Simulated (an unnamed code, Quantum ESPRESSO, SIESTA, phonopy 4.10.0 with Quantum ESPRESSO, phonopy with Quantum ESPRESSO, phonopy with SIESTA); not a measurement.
## Be2Ge (Fm-3m): modes at Γ in several programs

Is this structure of Be2Ge (Fm-3m) stable at the zone centre, and do the programs agree?

Main program and level: Quantum ESPRESSO 7.5; DFT LDA, scalar-relativistic, plane waves, JTH PAW pseudopotentials (first level).

The structure was built from a prototype and need not be the compound's stable phase.

## (1) Set-up

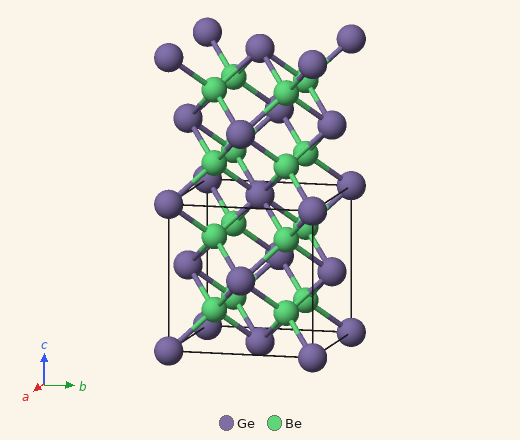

The cell as given, slightly off an axis (germanium purple, beryllium green). 1×1×2 cells are drawn. This picture shows the conventional cell, with its axes. Some periodic images of atoms are drawn too.

## (2) A first look

A cheap run with smearing and empty bands tells whether the crystal has a gap, which sets the smearing width and the k meshes later on.

This step: DFT LDA, scalar-relativistic, plane waves, PAW; PAW set soft_1 (unnamed code).

input.yaml reads:

```yaml
crystal:
  lattice:
    - [0.0, 2.71586, 2.71586]
    - [2.71586, 0.0, 2.71586]
    - [2.71586, 2.71586, 0.0]
  atoms:
    - { symbol: Ge, position: [0.0, 0.0, 0.0] }
    - { symbol: Be, position: [0.25, 0.25, 0.25] }
    - { symbol: Be, position: [0.75, 0.75, 0.75] }
kpoints:
  mp_grid: { grid: [6, 6, 6] }
hamiltonian:
  xc: lda
  pseudopotentials: { kind: paw, paw: { folder: soft_1 }, xc_functional: pbe }
scf:
  occupations: { method: gaussian, width: 0.1 }
output:
  forces: true
  stress: true
  eigenvalues: true
```

Command:

```bash
$ dft run input.yaml --threads 4 --pin off --max-ram 9216MiB --backend cpu --events-out ev --progress --plain --runs-dir out
```

Numbers of over 12 decimals in the logs are rounded to 6 here.

What it wrote:

```text
Engine: dft, aarch64-unknown-linux-gnu
Pseudopotentials: kind: paw
Pseudopotential: Ge, paw, valence charge 14, recommended cutoff 420 eV (normal), soft_1/Ge.paw
Pseudopotential: Be, paw, valence charge 2, recommended cutoff 420 eV (normal), soft_1/Be.paw
Functional definition: SPW92
  exchange = slater_x
  correlation = pw_c
Crystal: 3 atoms, lattice volume = 40.064 Å³
Basis set: ecut = 420 eV, 749 PW (Γ)
Bands: 13, of which v1, the nominal top of the filled ones, is band 9 counted from 1 (8 counted from 0)
Symmetry: 48 space group operations
Space group: Fm-3m (ITA 225), of the structure as read, at distance tolerance 3.4e-5 Å
k-points: 16 of 216
Non-local potential: Ge, projectors of the file, l = 0: 2, l = 1: 2, l = 2: 3, l = 3: 1
Non-local potential: Be, projectors of the file, l = 0: 2, l = 1: 2, l = 2: 1
PAW form: soft (Blöchl's): semilocal exchange-correlation on the pseudo side does not see the compensation charge
[...]
E_core_change = 1.968901  (= ΣΔE_core)
  E_smearing   = -0.001733  (= −TS)
  E_closure    = -0.000000  (closes the sum)
  Σ components = -4391.456132   (vs F -4391.456132, Δ=0.00e0)
--- Forces (eV/Å), atoms counted from 1 ---
  atom   1  Ge     0.00000000     0.00000000    -0.00000000
  atom   2  Be     0.00000000    -0.00000000    -0.00000000
  atom   3  Be    -0.00000000    -0.00000000     0.00000000
  max |Σ_I F_I| component: 2.78e-17 eV/Å
--- Stress (GPa, compression-positive) ---
       -7.747163      -0.000000       0.000000
        0.000000      -7.747163       0.000000
        0.000000      -0.000000      -7.747163
  P = ⅓ Tr σ = -7.7472 GPa (-77.472 kbar)
--- Band table (eV; the first three rows and the last of 16) ---
  k-point 0: bands = [... 5 lower, -4.0918, 8.8720, 8.8721, 8.8721, 9.0971, 9.0971, 9.0971, 12.3229]
  k-point 1: bands = [... 5 lower, -3.7602, 5.6417, 7.7344, 7.7344, 10.2448, 10.2448, 10.3154, 13.6466]
  k-point 2: bands = [... 5 lower, -2.8382, 2.6096, 6.9975, 6.9975, 10.1995, 10.1995, 10.3192, 13.8788]
  k-point 15: bands = [... 5 lower, -1.1405, 2.3044, 3.4282, 3.5892, 10.1052, 10.6599, 13.4725, 15.0851]
[key lines of the parts left out:]
SCF converged after 7 iterations
Free energy (F): -4391.456132 eV
Fermi energy:    8.393780 eV
```

Run time: 0.41 s. Hardware: 4 threads of Arm Neoverse V1, shared host; peak memory 0.29 GiB; 1 s of CPU time.

Numbers from this step:

| Item | Value |
| --- | --- |
| pressure | -7.747 GPa |
| volume per atom | 13.35 Å³ |
| gap on the k-mesh | 0 eV |

No gap opens on this mesh, so smearing is kept; the start stands at -7.7 GPa.

## (3) The level's own cell, Quantum ESPRESSO LDA

A level has its own equilibrium cell, which is sought here; levels that aren't relaxed below take the first one's cell. Plane waves with JTH PAW potentials: the basis doesn't move with the atoms and converges with the cutoff.

This step: DFT LDA, scalar-relativistic, plane waves, JTH PAW pseudopotentials (Quantum ESPRESSO 7.5).

relax.py reads:

```python
import os
import numpy as np
from ase.io import read, write
from ase.calculators.espresso import Espresso, EspressoProfile
from ase.constraints import FixSymmetry
from ase.optimize import BFGS
from ase.filters import FrechetCellFilter

def calculator(label):
    return Espresso(profile=EspressoProfile(command='mpirun -n 4 pw.x -nk 4', pseudo_dir=os.path.abspath('pseudo')), directory=label,
                    pseudopotentials={'Ge': 'Ge.upf', 'Be': 'Be.upf'}, kpts=(14, 14, 14),
                    input_data=dict(ecutwfc=68.0, ecutrho=340.0, occupations='smearing', smearing='fd', degauss=0.00735, conv_thr=1e-10,
                                    mixing_beta=0.7, electron_maxstep=200, tprnfor=True, tstress=True, disk_io='none'))

atoms = read('POSCAR')
atoms.set_constraint(FixSymmetry(atoms, symprec=1e-3))
atoms.calc = calculator('relax')
opt = BFGS(FrechetCellFilter(atoms), trajectory='relax.traj')
if not opt.run(fmax=0.002, steps=80):
    raise RuntimeError('relaxation not converged')
print('cell', atoms.cell.cellpar().round(4), 'volume per atom', round(atoms.get_volume() / len(atoms), 4))
```

POSCAR reads:

```
Ge Be
 1.0000000000000000
     0.0000000000000000    2.7158600000000002    2.7158600000000002
     2.7158600000000002    0.0000000000000000    2.7158600000000002
     2.7158600000000002    2.7158600000000002    0.0000000000000000
 Ge  Be 
   1   2
Direct
  0.0000000000000000  0.0000000000000000 -0.0000000000000000
  0.2500000000000000  0.2500000000000000  0.2500000000000000
  0.7500000000000001  0.7500000000000001  0.7500000000000001
```

Command:

```bash
$ python relax.py
```

What it wrote:

```text
[clock times left out]
Step          Energy          fmax
BFGS:    0    -5008.749886        0.631413
BFGS:    1    -5008.765950        0.570064
BFGS:    2    -5008.831502        0.039156
BFGS:    3    -5008.832092        0.004056
BFGS:    4    -5008.832069        0.001157
cell [ 3.7298  3.7298  3.7298 60.     60.     60.    ] volume per atom 12.2301
```

Hardware: 4 MPI ranks.

The steps of the relaxation:

| step | energy less that of the first step (eV) | volume (Å³) |
| --- | --- | --- |
| 1 | 0.0000 | 40.06 |
| 2 | -0.0161 | 39.70 |
| 3 | -0.0816 | 36.51 |
| 4 | -0.0822 | 36.71 |
| 5 | -0.0822 | 36.69 |

| conventional cell, symmetrised | before | after | change |
| --- | --- | --- | --- |
| a (Å) | 5.432 | 5.275 | -2.9 % |
| b (Å) | 5.432 | 5.275 | -2.9 % |
| c (Å) | 5.432 | 5.275 | -2.9 % |
| volume (Å³/atom) | 13.35 | 12.23 | -8.4 % |

The relaxed structure:

```cif
data_structure
_symmetry_space_group_name_H-M 'P 1'
_symmetry_Int_Tables_number 1
_cell_length_a 3.7298
_cell_length_b 3.7298
_cell_length_c 3.7298
_cell_angle_alpha 60.000
_cell_angle_beta 60.000
_cell_angle_gamma 60.000
_cell_volume 36.69
loop_
_atom_site_label
_atom_site_type_symbol
_atom_site_fract_x
_atom_site_fract_y
_atom_site_fract_z
_atom_site_occupancy
Ge1 Ge 0.00000 0.00000 0.00000 1
Be2 Be 0.25000 0.25000 0.25000 1
Be3 Be 0.75000 0.75000 0.75000 1
```

Worked out from the results:

```yaml
volume_per_atom: 12.23 Å³
```

The cutoff is raised for this step, since the stress converges more slowly than the forces and a low one would shrink the cell.

## (4) Displaced cells, Quantum ESPRESSO LDA (own cell)

At the zone centre all cells move alike, so single atoms of the unit cell are moved, by 0.02 Å along the few directions that symmetry leaves unlike.

forces.py reads:

```python
import os
import numpy as np
from ase.io import read, write
from ase.calculators.espresso import Espresso, EspressoProfile
from glob import glob

def calculator(label):
    return Espresso(profile=EspressoProfile(command='mpirun -n 4 pw.x -nk 4', pseudo_dir=os.path.abspath('pseudo')), directory=label,
                    pseudopotentials={'Ge': 'Ge.upf', 'Be': 'Be.upf'}, kpts=(14, 14, 14),
                    input_data=dict(ecutwfc=50.0, ecutrho=250.0, occupations='smearing', smearing='fd', degauss=0.00735, conv_thr=1e-10,
                                    mixing_beta=0.7, electron_maxstep=200, tprnfor=True, tstress=False, disk_io='none'))

forces = []
for name in sorted(glob('POSCAR-*')):
    atoms = read(name, format='vasp')
    atoms.calc = calculator(name.replace('POSCAR', 'disp'))
    forces.append(atoms.get_forces())
    print(name, 'energy', round(atoms.get_potential_energy(), 6), 'eV  largest force', round(float(abs(forces[-1]).max()), 5), 'eV/A', flush=True)
np.save('forces.npy', np.array(forces))
```

POSCAR reads:

```
Ge Be
 1.0000000000000000
     0.0000000000000000    2.6373898000000002    2.6373898000000007
     2.6373898000000002    0.0000000000000000    2.6373898000000002
     2.6373898000000002    2.6373898000000002    0.0000000000000000
 Ge  Be 
   1   2
Direct
  0.0000000000000000  0.0000000000000000  0.0000000000000000
  0.2500000000000000  0.2499999999999999  0.2500000000000001
  0.7500000000000000  0.7500000000000001  0.7499999999999999
```

displace.py reads:

```python
import phonopy
from phonopy.interface.calculator import read_crystal_structure, write_supercells_with_displacements

cell, info = read_crystal_structure('POSCAR', interface_mode='vasp')
ph = phonopy.Phonopy(cell, supercell_matrix=[1, 1, 1], primitive_matrix='P')
ph.generate_displacements(distance=0.02)
write_supercells_with_displacements('vasp', ph.supercell, ph.supercells_with_displacements)
ph.save('phonopy_disp.yaml')
print(len(ph.supercells_with_displacements), 'displaced supercells of', len(ph.supercell), 'atoms')
```

Command:

```bash
$ python displace.py
$ python forces.py
```

What it wrote:

```text
POSCAR-001 energy -5008.803171 eV  largest force 0.12038 eV/A
POSCAR-002 energy -5008.80396 eV  largest force 0.06461 eV/A
```

Hardware: 4 MPI ranks.

The largest force components lie between 0.065 and 0.12 eV/Å. The forces are taken at 50 Ry, well under the cutoff of the relaxation, so they carry a larger basis error.

## (5) Force constants by phonopy, Quantum ESPRESSO LDA (own cell)

Forces over shifts give the constants, symmetry fills in the rest, and the drift of the forces is removed so that the acoustic modes vanish at Γ.

phonons.py reads:

```python
import numpy as np
import phonopy

ph = phonopy.load('phonopy_disp.yaml', produce_fc=False, is_nac=False)
f = np.load('forces.npy')
ph.forces = f - f.mean(axis=1, keepdims=True)
ph.produce_force_constants()
ph.symmetrize_force_constants()
ph.run_qpoints([[0, 0, 0]])
print('THz', np.round(ph.qpoints.frequencies[0], 3))
ph.set_irreps([0, 0, 0], degeneracy_tolerance=0.05)
ph.show_irreps()
```

Command:

```bash
$ python phonons.py
```

What it wrote:

```text
THz [ 0.     0.     0.    11.505 11.505 11.505 12.002 12.002 12.002]

-------------------------------
  Irreducible representations
-------------------------------
q-point: [0. 0. 0.]
Point group: m-3m
Point group at q-point: m-3m

Original rotation matrices:

     1         2         3         4         5         6
 --------  --------  --------  --------  --------  --------
  1  0  0  -1  0  0   1  1  1  -1 -1 -1   0  1  0   0 -1  0
  0  1  0   0 -1  0   0  0 -1   0  0  1   1  0  0  -1  0  0
  0  0  1   0  0 -1  -1  0  0   1  0  0  -1 -1 -1   1  1  1

     7         8         9        10        11        12
 --------  --------  --------  --------  --------  --------
  0  0 -1   0  0  1  -1 -1 -1   1  1  1   0 -1  0   0  1  0
  1  1  1  -1 -1 -1   0  0  1   0  0 -1  -1  0  0   1  0  0
  0 -1  0   0  1  0   0  1  0   0 -1  0   0  0 -1   0  0  1

    13        14        15        16        17        18
 --------  --------  --------  --------  --------  --------
  0  0  1   0  0 -1  -1  0  0   1  0  0   0  0  1   0  0 -1
 -1 -1 -1   1  1  1   0 -1  0   0  1  0   1  0  0  -1  0  0
  1  0  0  -1  0  0   1  1  1  -1 -1 -1   0  1  0   0 -1  0

    19        20        21        22        23        24
 --------  --------  --------  --------  --------  --------
 -1  0  0   1  0  0  -1 -1 -1   1  1  1   0 -1  0   0  1  0
  1  1  1  -1 -1 -1   0  1  0   0 -1  0   0  0 -1   0  0  1
  0  0 -1   0  0  1   1  0  0  -1  0  0   1  1  1  -1 -1 -1

    25        26        27        28        29        30
 --------  --------  --------  --------  --------  --------
  0  1  0   0 -1  0   0  0 -1   0  0  1   1  0  0  -1  0  0
 -1 -1 -1   1  1  1   0 -1  0   0  1  0   0  0  1   0  0 -1
  0  0  1   0  0 -1  -1  0  0   1  0  0  -1 -1 -1   1  1  1

    31        32        33        34        35        36
 --------  --------  --------  --------  --------  --------
  1  1  1  -1 -1 -1   0  1  0   0 -1  0   0  0 -1   0  0  1
[...]
37        38        39        40        41        42
 --------  --------  --------  --------  --------  --------
[...]
43        44        45        46        47        48
 --------  --------  --------  --------  --------  --------
[...]
Transformation matrix:

 0.000  0.500  0.500
 0.500  0.000  0.500
 0.500  0.500  0.000

Rotation matrices after transformation matrix:

     E         i        C4        S4       C4^2       sgh
 --------  --------  --------  --------  --------  --------
[...]
C4        S4       C4^2       sgh       C2        sgd
 --------  --------  --------  --------  --------  --------
[...]
C4^2       sgh       C2        sgd       C3        S6
 --------  --------  --------  --------  --------  --------
[...]
C2        sgd       C3        S6        C4        S4
 --------  --------  --------  --------  --------  --------
[...]
C3        S6        C2        sgd       C3        S6
 --------  --------  --------  --------  --------  --------
[...]
C4        S4        C3        S6        C4        S4
 --------  --------  --------  --------  --------  --------
[...]
0  1  0   0 -1  0   0  0  1   0  0 -1   0  0  1   0  0 -1
  1  0  0  -1  0  0   1  0  0  -1  0  0   0 -1  0   0  1  0

    C3        S6        C2        sgd       C3        S6
 --------  --------  --------  --------  --------  --------
  0 -1  0   0  1  0  -1  0  0   1  0  0   0 -1  0   0  1  0
  0  0  1   0  0 -1   0  0  1   0  0 -1   0  0 -1   0  0  1
 -1  0  0   1  0  0   0  1  0   0 -1  0   1  0  0  -1  0  0

    C2        sgd       C3        S6        C4        S4
 --------  --------  --------  --------  --------  --------
 -1  0  0   1  0  0   0  1  0   0 -1  0   1  0  0  -1  0  0
  0  0 -1   0  0  1   0  0 -1   0  0  1   0  0 -1   0  0  1
  0 -1  0   0  1  0  -1  0  0   1  0  0   0  1  0   0 -1  0

Character table:

  1 (  -0.000): T1u
    ( 3,   0.0) ( 3, 180.0) ( 1,   0.0) ( 1, 180.0) ( 1, 180.0) ( 1,   0.0)
    ( 1,   0.0) ( 1, 180.0) ( 1, 180.0) ( 1,   0.0) ( 1, 180.0) ( 1,   0.0)
    ( 1, 180.0) ( 1,   0.0) ( 1, 180.0) ( 1,   0.0) ( 0,   0.0) ( 0,   0.0)
    ( 1, 180.0) ( 1,   0.0) ( 0,   0.0) ( 0,   0.0) ( 1,   0.0) ( 1, 180.0)
    ( 0,   0.0) ( 0,   0.0) ( 1, 180.0) ( 1,   0.0) ( 0,   0.0) ( 0,   0.0)
    ( 1,   0.0) ( 1, 180.0) ( 0,   0.0) ( 0,   0.0) ( 1,   0.0) ( 1, 180.0)
    ( 0,   0.0) ( 0,   0.0) ( 1, 180.0) ( 1,   0.0) ( 0,   0.0) ( 0,   0.0)
    ( 1, 180.0) ( 1,   0.0) ( 0,   0.0) ( 0,   0.0) ( 1,   0.0) ( 1, 180.0)

  4 (  11.505): T2g
    ( 3,   0.0) ( 3,   0.0) ( 1, 180.0) ( 1, 180.0) ( 1, 180.0) ( 1, 180.0)
    ( 1, 180.0) ( 1, 180.0) ( 1, 180.0) ( 1, 180.0) ( 1,   0.0) ( 1,   0.0)
    ( 1, 180.0) ( 1, 180.0) ( 1,   0.0) ( 1,   0.0) ( 0,   0.0) ( 0,   0.0)
    ( 1,   0.0) ( 1,   0.0) ( 0,   0.0) ( 0,   0.0) ( 1, 180.0) ( 1, 180.0)
    ( 0,   0.0) ( 0,   0.0) ( 1,   0.0) ( 1,   0.0) ( 0,   0.0) ( 0,   0.0)
    ( 1, 180.0) ( 1, 180.0) ( 0,   0.0) ( 0,   0.0) ( 1, 180.0) ( 1, 180.0)
    ( 0,   0.0) ( 0,   0.0) ( 1,   0.0) ( 1,   0.0) ( 0,   0.0) ( 0,   0.0)
    ( 1,   0.0) ( 1,   0.0) ( 0,   0.0) ( 0,   0.0) ( 1, 180.0) ( 1, 180.0)

  7 (  12.002): T1u
    ( 3,   0.0) ( 3, 180.0) ( 1,   0.0) ( 1, 180.0) ( 1, 180.0) ( 1,   0.0)
    ( 1,   0.0) ( 1, 180.0) ( 1, 180.0) ( 1,   0.0) ( 1, 180.0) ( 1,   0.0)
    ( 1, 180.0) ( 1,   0.0) ( 1, 180.0) ( 1,   0.0) ( 0,   0.0) ( 0,   0.0)
    ( 1, 180.0) ( 1,   0.0) ( 0,   0.0) ( 0,   0.0) ( 1,   0.0) ( 1, 180.0)
    ( 0,   0.0) ( 0,   0.0) ( 1, 180.0) ( 1,   0.0) ( 0,   0.0) ( 0,   0.0)
    ( 1,   0.0) ( 1, 180.0) ( 0,   0.0) ( 0,   0.0) ( 1,   0.0) ( 1, 180.0)
    ( 0,   0.0) ( 0,   0.0) ( 1, 180.0) ( 1,   0.0) ( 0,   0.0) ( 0,   0.0)
    ( 1, 180.0) ( 1,   0.0) ( 0,   0.0) ( 0,   0.0) ( 1,   0.0) ( 1, 180.0)
```

Worked out from the results:

```
highest optical zone-centre mode (no LO-TO term) : 400.4 cm⁻¹
lowest optical zone-centre mode                  : 383.8 cm⁻¹
```

No LO-TO term; unit eigenvectors of the mass-weighted matrix. Modes at Γ, with each element's share of the kinetic energy:

| mode | frequency (cm⁻¹) | symmetry | Ge % | Be % |
| --- | --- | --- | --- | --- |
| 1 | 0.0 | T1u | 80 | 20 |
| 2 | 0.0 | T1u | 80 | 20 |
| 3 | 0.0 | T1u | 80 | 20 |
| 4 | 383.8 | T2g | 0 | 100 |
| 5 | 383.8 | T2g | 0 | 100 |
| 6 | 383.8 | T2g | 0 | 100 |
| 7 | 400.4 | T1u | 20 | 80 |
| 8 | 400.4 | T1u | 20 | 80 |
| 9 | 400.4 | T1u | 20 | 80 |

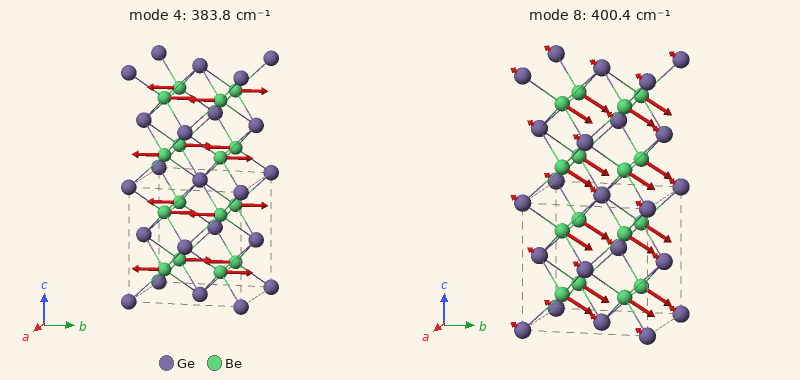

Displacement patterns of modes 4 and 8 at Γ; arrows are exaggerated. 1×1×2 conventional cells are drawn. Some periodic images of atoms are drawn too.

The lowest optical mode at Γ lies at 384 cm⁻¹.

## (6) The level's own cell, SIESTA LDA SZP

A level has its own equilibrium cell, which is sought here; levels that aren't relaxed below take the first one's cell. Strictly confined atomic orbitals (SZP) keep the basis small; forces then carry an error of the basis and a ripple from the real-space grid.

This step: DFT LDA, numerical atomic orbitals (SZP), PseudoDojo norm-conserving pseudopotentials converted to PSML (SIESTA 5.4.2).

relax.py reads:

```python
import os
import numpy as np
from ase.io import read, write
from ase.units import Rydberg
from ase.calculators.siesta import Siesta
from ase.calculators.siesta.parameters import Species
from ase.constraints import FixSymmetry
from ase.optimize import BFGS
from ase.filters import FrechetCellFilter

def calculator(label):
    return Siesta(label='siesta', directory=label, command='mpirun -n 4 siesta < PREFIX.fdf > PREFIX.out', xc='PW92', basis_set='SZP',
                  energy_shift=0.02 * Rydberg, mesh_cutoff=800 * Rydberg, spin='non-polarized', pseudo_path=os.path.abspath('pseudo'), symlink_pseudos=True,
                  species=[Species(symbol=e, basis_set='SZP', pseudopotential=e + '.psml') for e in ['Ge', 'Be']],
                  fdf_arguments={'kgrid.MonkhorstPack': ['14 0 0 0.0', '0 14 0 0.0', '0 0 14 0.0'], 'SCF.DM.Tolerance': 1e-6, 'MaxSCFIterations': 200, 'SCF.MustConverge': True,
                                 'ElectronicTemperature': '0.1 eV', 'SCF.Mixer.Weight': 0.2, 'SCF.Mixer.History': 8, 'Diag.ParallelOverK': True, 'PAO.Polarization.NonPerturbative': True,
                                 'Grid.CellSampling': ['0.5 0.5 0.0', '0.5 0.0 0.5', '0.0 0.5 0.5']})

atoms = read('POSCAR')
atoms.set_constraint(FixSymmetry(atoms, symprec=1e-3))
atoms.calc = calculator('relax')
opt = BFGS(FrechetCellFilter(atoms), trajectory='relax.traj')
if not opt.run(fmax=0.002, steps=80):
    raise RuntimeError('relaxation not converged')
print('cell', atoms.cell.cellpar().round(4), 'volume per atom', round(atoms.get_volume() / len(atoms), 4))
```

POSCAR is that of step 4.

Command:

```bash
$ python relax.py
```

What it wrote:

```text
[clock times left out]
Step          Energy          fmax
BFGS:    0    -3175.843959        0.133750
BFGS:    1    -3175.844686        0.119317
BFGS:    2    -3175.847525        0.001394
cell [ 3.7079  3.7079  3.7079 60.     60.     60.    ] volume per atom 12.0155
```

The steps of the relaxation:

| step | energy less that of the first step (eV) | largest force (eV/Å) | volume (Å³) |
| --- | --- | --- | --- |
| 1 | 0.0000 | 0.0003 | 36.69 |
| 2 | -0.0007 | 0.0003 | 36.62 |
| 3 | -0.0036 | 0.0001 | 36.05 |

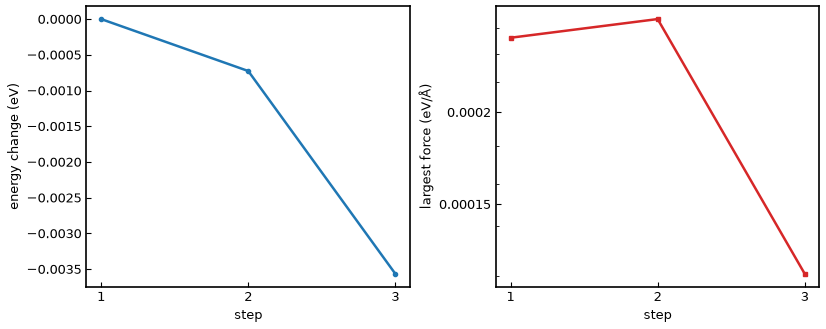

Energy and largest force along the relaxation.

| conventional cell, symmetrised | before | after | change |
| --- | --- | --- | --- |
| a (Å) | 5.275 | 5.244 | -0.6 % |
| b (Å) | 5.275 | 5.244 | -0.6 % |
| c (Å) | 5.275 | 5.244 | -0.6 % |
| volume (Å³/atom) | 12.23 | 12.02 | -1.8 % |

The relaxed structure:

```
Ge Be
1.0
     0.00000    2.62187    2.62187
     2.62187    0.00000    2.62187
     2.62187    2.62187    0.00000
Ge Be
1 2
Cartesian
  0.0000 0.0000 0.0000
  1.3109 1.3109 1.3109
  3.9328 3.9328 3.9328
```

Numbers from this step:

```
volume per atom : 12.02 Å³
```

Its volume is 1.8 % below that of the first level.

(Continued in part 2 of 2.)

[Host names and launcher messages were left out of these logs when they were recorded.]

[Logs are printed without paths, hosts, clocks, repeated set-up lines and the standing remarks that a program may print on its own settings, such as how far it seeks lower states.]

[Hosts, paths, dates, database ids (printed as entryN), source tags and the programs' standing remarks are cut or masked in the printed files.]
